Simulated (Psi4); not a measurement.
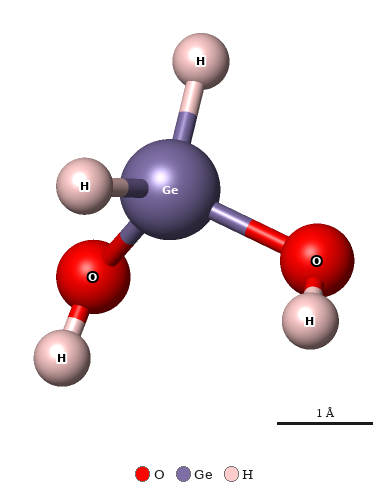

Figure 1. The structure as given in the input (ball-and-stick view, seen at a tilt). Sticks mark near contacts. Bond lengths as drawn: Ge–H 1.52 to 1.54 Å, Ge–O 1.77 to 1.78 Å and H–O 0.96 Å.

## Run report: GeH₄O₂, geometry relaxation (part 1 of 2)

The run: geometry relaxation of GeH₄O₂. Method and program: TPSS/6-311G**, RKS, dispersion D3(BJ) (Psi4 1.11).

The run did not end well. The geometry comes from this level: PBE0-D4/def2-TZVP.

Input (geh4o2_ase.py)
```python
import numpy as np
from ase.calculators.psi4 import Psi4
from ase.io import read
from ase.optimize import LBFGS

a = read('geh4o2.xyz')
calc = Psi4(atoms=a, method='tpss-d3bj2b', basis='6-311G**', memory='1600MB', num_threads=1, charge=0, multiplicity=1, label='psi4-calc')
calc.psi4.set_options({'df_basis_scf': 'def2-universal-jkfit'})
a.calc = calc

opt = LBFGS(a)
done = opt.run(fmax=0.01, steps=60)
print('converged:', done)
for s, p in zip(a.symbols, a.positions):
    print(f'{s:2s} {p[0]:12.6f} {p[1]:12.6f} {p[2]:12.6f}')
```

File geh4o2.xyz
```
7
GeH4O2
O     -1.491300    -0.416000    -0.173900
Ge     0.023500     0.377000     0.305300
O      1.347400    -0.798900     0.400600
H     -1.634900    -0.418700    -1.122100
H      0.363400     1.460500    -0.739100
H     -0.172500     0.863100     1.737300
H      1.625600    -1.135200    -0.453800
```

Launched with:
```bash
python geh4o2_ase.py
```

Log
```
gradient() will perform analytic gradient computation.

   => Loading Basis Set <=

    Name: 6-311G**
    Role: ORBITAL
    Keyword: BASIS

   => TPSS-D3(BJ): Empirical Dispersion <=

        s6 =       1.000000
        s8 =       1.943500
        a1 =       0.453500
        a2 =       4.475200

         ---------------------------------------------------------
                                   SCF
                              RKS Reference
                        1 Threads,   1525 MiB Core
         ---------------------------------------------------------

  ==> Geometry <==

    Molecular point group: c1
    Full point group: C1

    Geometry (in Angstrom), charge = 0, multiplicity = 1:

       Center              X                  Y                   Z               Mass
    ------------   -----------------  -----------------  -----------------  -----------------
         O           -1.558102550569    -0.350359788955    -0.413173857097    15.994914619570
         GE           0.045631789287     0.284885781707     0.094635764359    73.921177761000
         O            1.311673305291    -0.996742596112     0.063738283314    15.994914619570
         H           -1.571589197866    -0.619578364940    -1.343669631660     1.007825032230
         H            0.493611529304     1.430315693867    -0.840142770796     1.007825032230
         H           -0.162769398245     0.658014375314     1.558443345232     1.007825032230
         H            1.804792523476    -0.984843182178    -0.770106295174     1.007825032230

  Running in c1 symmetry.

  Rotational constants: A =      0.52135  B =      0.20631  C =      0.16124 [cm^-1]
  Rotational constants: A =  15629.67778  B =   6184.94317  C =   4833.83559 [MHz]
  Nuclear repulsion =  217.038262789294834

  Charge       = 0
  Multiplicity = 1
  Electrons    = 52
  Nalpha       = 26
  Nbeta        = 26

  ==> Algorithm <==

  SCF Algorithm Type is DF.
  DIIS enabled.
  MOM disabled.
  Fractional occupation disabled.
  Guess Type is SAD.
  Energy threshold   = 1.00e-08
  Density threshold  = 1.00e-08
  Integral threshold = 1.00e-12

  ==> Primary Basis <==

  Basis Set: 6-311G**
    Blend: 6-311G**
    Number of shells: 50
    Number of basis functions: 104
    Number of Cartesian functions: 109
    Spherical Harmonics?: true
    Max angular momentum: 2

  ==> DFT Potential <==

   => LibXC <=

    Version 7.1.2

   => Composite Functional: TPSS-D3BJ2B <=

    TPSS Meta-GGA XC Functional

    Deriv               =              1
    GGA                 =           TRUE
    Meta                =           TRUE

    Exchange Hybrid     =          FALSE
    MP2 Hybrid          =          FALSE

   => Exchange Functionals <=

    1.0000   XC_MGGA_X_TPSS

   => Correlation Functionals <=

    1.0000   XC_MGGA_C_TPSS

   => LibXC Density Thresholds  <==

    XC_MGGA_C_TPSS:  1.00E-15
    XC_MGGA_X_TPSS:  1.00E-15

   => Molecular Quadrature <=

    Radial Scheme          =       TREUTLER
    Pruning Scheme         =           NONE
    Nuclear Scheme         =       TREUTLER

    Blocking Scheme        =         OCTREE
    BS radius alpha        =              1
    Pruning alpha          =              1
    Radial Points          =             75
    Spherical Points       =            302
    Total Points           =         152904
    Total Blocks           =           1202
    Max Points             =            256
    Max Functions          =            102
    Weights Tolerance      =       1.00E-15

   => Loading Basis Set <=

    Name: DEF2-UNIVERSAL-JKFIT
    Role: JKFIT
    Keyword: DF_BASIS_SCF

  ==> Integral Setup <==

  DFHelper Memory: AOs need 0.043 GiB; user supplied 0.333 GiB.
  SCF_SUBTYPE=INCORE selected. In-core MEM_DF algorithm will be used.
  Using in-core AOs.

  ==> MemDFJK: Density-Fitted J/K Matrices <==

    J tasked:                   Yes
    K tasked:                    No
    wK tasked:                   No
    Memory [MiB]:               341
    Algorithm:                 Core
    Schwarz Cutoff:           1E-12
    Mask sparsity (%):       2.2004
    Fitting Condition:        1E-10

   => Auxiliary Basis Set <=

  Basis Set: DEF2-UNIVERSAL-JKFIT
    Blend: DEF2-UNIVERSAL-JKFIT
    Number of shells: 134
    Number of basis functions: 492
    Number of Cartesian functions: 637
    Spherical Harmonics?: true
    Max angular momentum: 5

  Cached 100.0% of DFT collocation blocks in 0.784 [GiB].

  Minimum eigenvalue in the overlap matrix is 1.0317474593E-02.
  Reciprocal condition number of the overlap matrix is 2.1472503492E-03.
    Using symmetric orthogonalization.

  ==> Pre-Iterations <==

  SCF Guess: Superposition of Atomic Densities via on-the-fly atomic UHF (no occupation information).

   -------------------------
    Irrep   Nso     Nmo
   -------------------------
     A        104     104
   -------------------------
    Total     104     104
   -------------------------

  ==> Iterations <==

                           Total Energy        Delta E     RMS |[F,P]|

   @DF-RKS iter SAD: -2226.55095456445088   -2.22655e+03   0.00000e+00
   @DF-RKS iter   1: -2228.05172010995784   -1.50077e+00   3.32619e-02 ADIIS/DIIS
   @DF-RKS iter   2: -2212.20826619682248    1.58435e+01   1.06213e-01 ADIIS
   @DF-RKS iter   3: -2228.79027950421550   -1.65820e+01   2.72608e-02 ADIIS/DIIS
   @DF-RKS iter   4: -2229.80899816529109   -1.01872e+00   4.57174e-03 ADIIS/DIIS
   @DF-RKS iter   5: -2229.86498393643114   -5.59858e-02   2.64856e-03 ADIIS/DIIS
   @DF-RKS iter   6: -2229.89122753954553   -2.62436e-02   2.81992e-04 ADIIS/DIIS
   @DF-RKS iter   7: -2229.89168206211343   -4.54523e-04   7.05151e-05 DIIS
   @DF-RKS iter   8: -2229.89168848342206   -6.42131e-06   5.68236e-05 DIIS
   @DF-RKS iter   9: -2229.89170144748960   -1.29641e-05   4.54640e-06 DIIS
   @DF-RKS iter  10: -2229.89170152853148   -8.10419e-08   6.52949e-07 DIIS
   @DF-RKS iter  11: -2229.89170153082614   -2.29466e-09   1.14377e-07 DIIS
   @DF-RKS iter  12: -2229.89170153091663   -9.04947e-11   1.95281e-08 DIIS
   @DF-RKS iter  13: -2229.89170153092027   -3.63798e-12   4.37494e-09 DIIS
  Energy and wave function converged.

  ==> Post-Iterations <==

   Electrons on quadrature grid:
      Ntotal   =   51.9999663744 ; deviation = -3.363e-05

    Orbital Energies [Eh]
    ---------------------

    Doubly Occupied:

       1A   -397.721298     2A    -49.309147     3A    -43.847582
       4A    -43.847436     5A    -43.846889     6A    -18.876562
       7A    -18.875352     8A     -6.055013     9A     -4.244231
      10A     -4.243396    11A     -4.241138    12A     -1.122865
      13A     -1.119204    14A     -1.114835    15A     -1.113804
      16A     -1.113605    17A     -0.923554    18A     -0.906694
      19A     -0.529376    20A     -0.440226    21A     -0.409977
      22A     -0.341776    23A     -0.307463    24A     -0.303867
      25A     -0.264530    26A     -0.257712

    Virtual:

      27A     -0.018226    28A     -0.000466    29A      0.021687
      30A      0.067221    31A      0.079901    32A      0.085131
      33A      0.111939    34A      0.151952    35A      0.196630
      36A      0.256284    37A      0.313300    38A      0.325687
      39A      0.349186    40A      0.372865    41A      0.415021
      42A      0.437877    43A      0.596616    44A      0.622965
      45A      0.629281    46A      0.793579    47A      0.794119
      48A      0.810558    49A      0.815741    50A      0.837691
      51A      0.862508    52A      0.891068    53A      0.905519
      54A      0.967204    55A      1.167248    56A      1.292987
      57A      1.329421    58A      1.356206    59A      1.402203
      60A      1.432529    61A      1.555356    62A      1.594216
      63A      1.642279    64A      1.672593    65A      1.712884
      66A      1.794923    67A      1.935136    68A      1.950556
      69A      2.236788    70A      2.263995    71A      2.283178
      72A      2.324230    73A      2.334344    74A      2.487760
      75A      2.561122    76A      2.623648    77A      2.786900
      78A      2.854043    79A      2.944676    80A      3.020795
      81A      3.046838    82A      3.086516    83A      3.087639
      84A      3.111279    85A      3.153213    86A      3.720629
      87A      3.736956    88A      4.391354    89A      4.423108
      90A      4.501052    91A      4.762286    92A      4.784236
      93A      4.915138    94A      4.998276    95A      5.408017
      96A      5.428392    97A      5.625376    98A     43.808119
      99A     49.850648   100A     49.875331   101A    223.894645
     102A    223.910881   103A    223.927738   104A    843.668643

    Final Occupation by Irrep:
              A
    DOCC [    26 ]
    NA   [    26 ]
    NB   [    26 ]

  @DF-RKS Final Energy: -2229.89170153092027

   => Energetics <=

    Nuclear Repulsion Energy =            217.0382627892948335
    One-Electron Energy =               -3536.7567936504437967
    Two-Electron Energy =                1187.5935503983027957
    DFT Exchange-Correlation Energy =     -97.7623816308717579
    Empirical Dispersion Energy =          -0.0043394372021469
    VV10 Nonlocal Energy =                  0.0000000000000000
    Total Energy =                      -2229.8917015309202725

Computation Completed

Properties will be evaluated at   0.000000,   0.000000,   0.000000 [a0]

Properties computed using the SCF density matrix

 Multipole Moments:

 ------------------------------------------------------------------------------------
     Multipole            Electronic (a.u.)      Nuclear  (a.u.)        Total (a.u.)
 ------------------------------------------------------------------------------------

 L = 1.  Multiply by 2.5417464519 to convert [e a0] to [Debye]
 Dipole X            :          0.2816099            0.0998319            0.3814418
 Dipole Y            :          2.5802680           -2.2233866            0.3568814
 Dipole Z            :          1.2809458           -2.1970249           -0.9160790
 Magnitude           :                                                    1.0545440

 ------------------------------------------------------------------------------------

	total time  =          9 seconds =       0.15 minutes

         ------------------------------------------------------------
                                   SCF GRAD
         ------------------------------------------------------------

  ==> Geometry <==

    Molecular point group: c1
    Full point group: C1

    Geometry (in Angstrom), charge = 0, multiplicity = 1:

       Center              X                  Y                   Z               Mass
    ------------   -----------------  -----------------  -----------------  -----------------
         O           -1.558102550569    -0.350359788955    -0.413173857097    15.994914619570
         GE           0.045631789287     0.284885781707     0.094635764359    73.921177761000
         O            1.311673305291    -0.996742596112     0.063738283314    15.994914619570
         H           -1.571589197866    -0.619578364940    -1.343669631660     1.007825032230
         H            0.493611529304     1.430315693867    -0.840142770796     1.007825032230
         H           -0.162769398245     0.658014375314     1.558443345232     1.007825032230
         H            1.804792523476    -0.984843182178    -0.770106295174     1.007825032230

  Nuclear repulsion =  217.038262789294834

  ==> Basis Set <==

  Basis Set: 6-311G**
    Blend: 6-311G**
    Number of shells: 50
    Number of basis functions: 104
    Number of Cartesian functions: 109
    Spherical Harmonics?: true
    Max angular momentum: 2

  ==> DFJKGrad: Density-Fitted SCF Gradients <==

    Gradient:                    1
    J tasked:                  Yes
    K tasked:                   No
    wK tasked:                  No
    Integrals threads:           1
    Memory [MiB]:             1144
    Schwarz Cutoff:          1E-12
    Fitting Condition:       1E-10

   => Auxiliary Basis Set <=

  Basis Set: DEF2-UNIVERSAL-JKFIT
    Blend: DEF2-UNIVERSAL-JKFIT
    Number of shells: 134
    Number of basis functions: 492
    Number of Cartesian functions: 637
    Spherical Harmonics?: true
    Max angular momentum: 5

  ==> DFT Potential <==

   => LibXC <=

    Version 7.1.2

   => Composite Functional: TPSS-D3BJ2B <=

    TPSS Meta-GGA XC Functional

    Deriv               =              1
    GGA                 =           TRUE
    Meta                =           TRUE

    Exchange Hybrid     =          FALSE
    MP2 Hybrid          =          FALSE

   => Exchange Functionals <=

    1.0000   XC_MGGA_X_TPSS

   => Correlation Functionals <=

    1.0000   XC_MGGA_C_TPSS

   => LibXC Density Thresholds  <==

    XC_MGGA_C_TPSS:  1.00E-15
    XC_MGGA_X_TPSS:  1.00E-15

   => Molecular Quadrature <=

    Radial Scheme          =       TREUTLER
    Pruning Scheme         =           NONE
    Nuclear Scheme         =       TREUTLER

    Blocking Scheme        =         OCTREE
    BS radius alpha        =              1
    Pruning alpha          =              1
    Radial Points          =             75
    Spherical Points       =            302
    Total Points           =         152904
    Total Blocks           =           1202
    Max Points             =            256
    Max Functions          =            102
    Weights Tolerance      =       1.00E-15

  -Total Gradient:
     Atom            X                  Y                   Z
    ------   -----------------  -----------------  -----------------
       1       -0.000052454608     0.000032847241    -0.000259073057
       2       -0.000040399403     0.000005669469     0.000029468400
       3        0.000058719327     0.000013916910    -0.000087629124
       4       -0.000059976428    -0.000090398847     0.000499488447
       5        0.000157022065    -0.000019515488     0.000041648015
       6       -0.000097745927    -0.000004446473     0.000033761878
       7       -0.000098298231     0.000067682669     0.000134345776

	total time  =          1 seconds =       0.02 minutes
```

Standard output
```
Step     Time          Energy          fmax
LBFGS:    0 00:59:55   -60678.422795        0.661026
LBFGS:    1 01:00:05   -60678.437104        0.394754
LBFGS:    2 01:00:15   -60678.441754        0.185891
LBFGS:    3 01:00:25   -60678.442799        0.157280
LBFGS:    4 01:00:35   -60678.443681        0.044074
LBFGS:    5 01:00:45   -60678.443796        0.045607
LBFGS:    6 01:00:56   -60678.444078        0.048464
LBFGS:    7 01:01:06   -60678.444232        0.050945
LBFGS:    8 01:01:16   -60678.444311        0.028482
LBFGS:    9 01:01:26   -60678.444344        0.023480
LBFGS:   10 01:01:36   -60678.444385        0.030463
LBFGS:   11 01:01:46   -60678.444433        0.033918
LBFGS:   12 01:01:56   -60678.444472        0.026832
LBFGS:   13 01:02:06   -60678.444495        0.019446
LBFGS:   14 01:02:16   -60678.444515        0.021492
LBFGS:   15 01:02:26   -60678.444546        0.025385
LBFGS:   16 01:02:36   -60678.444590        0.029977
LBFGS:   17 01:02:46   -60678.444626        0.018583
LBFGS:   18 01:02:57   -60678.444642        0.012988
LBFGS:   19 01:03:07   -60678.444650        0.011973
LBFGS:   20 01:03:17   -60678.444661        0.026576
LBFGS:   21 01:03:27   -60678.444681        0.046771
LBFGS:   22 01:03:37   -60678.444716        0.068947
LBFGS:   23 01:03:47   -60678.444760        0.077988
LBFGS:   24 01:03:57   -60678.444812        0.057067
```

The Psi4 run behind this (7 atoms in its input) lasted 10 min of wall time on one thread of AMD EPYC 9R45 (Zen 5). The host was shared with other jobs, which can slow a run.
